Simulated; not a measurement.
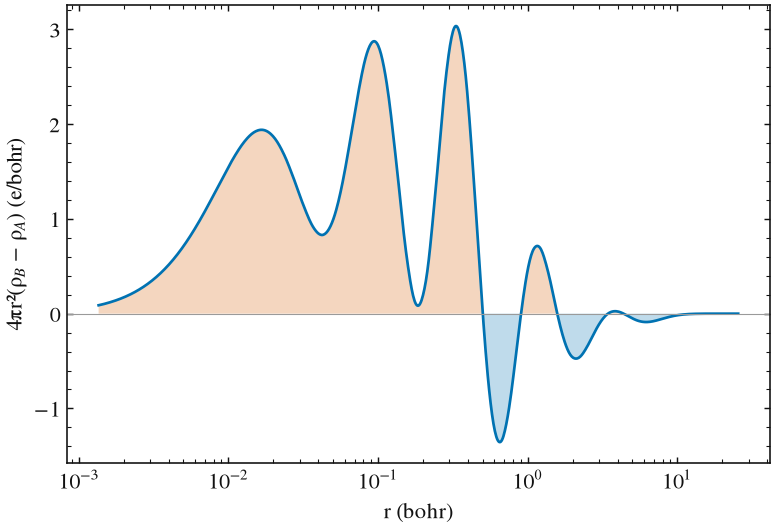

Two nuclei with the same 37 electrons, [Kr] 5s1 (high spin), were computed: Rb; Sr⁺. Theory: scalar-relativistic Kohn-Sham, exchange-only LDA, spin-polarised, spherical densities, finite nucleus (computed with the in-house radial solver).

The plot shows the radial density of run B less that of run A; on the logarithmic r axis, areas aren't charges.

### Which run is A and which is B? Where does the charge move?

A is Rb; B is Sr⁺. B holds 1.1 electrons more than A where the difference is positive (most at r = 0.33 bohr) and 1.1 electrons fewer where it is negative (most at r = 0.65 bohr), with no net change. The larger nuclear charge draws every shell in.

Time and hardware: of two timed runs behind this, the shorter needed 6.6 s of wall time and the longer 12 s, on one thread (processor not recorded).
